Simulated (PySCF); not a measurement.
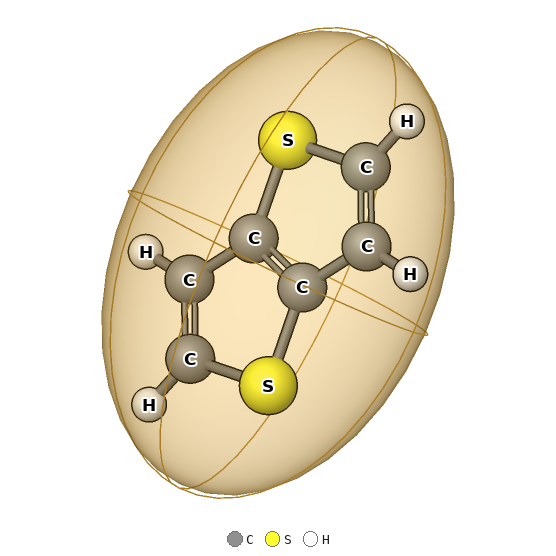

The ellipsoid shows the static dipole polarisability: its half-axes are proportional to the principal values. The geometry was computed by an optimisation with GFN2-xTB. No frequency run is at hand to confirm it as a minimum. Level of theory: PBE0/def2-SVPD (PySCF 2.14.0).

Give the principal values, the mean and the anisotropy.

Answer. Principal values 61.8, 106.7, 137.8 bohr³; mean 102.1 bohr³ (15.13 Å³); anisotropy 66.2 bohr³, so the longest axis is 2.23 times the shortest.

The TDDFT PBE0/def2-SVPD run behind this (12 atoms in its input) took 27 s (wall time) on one thread of Arm Neoverse V1, with a peak memory of 0.79 GiB. The host was shared with other jobs, which can slow a run.
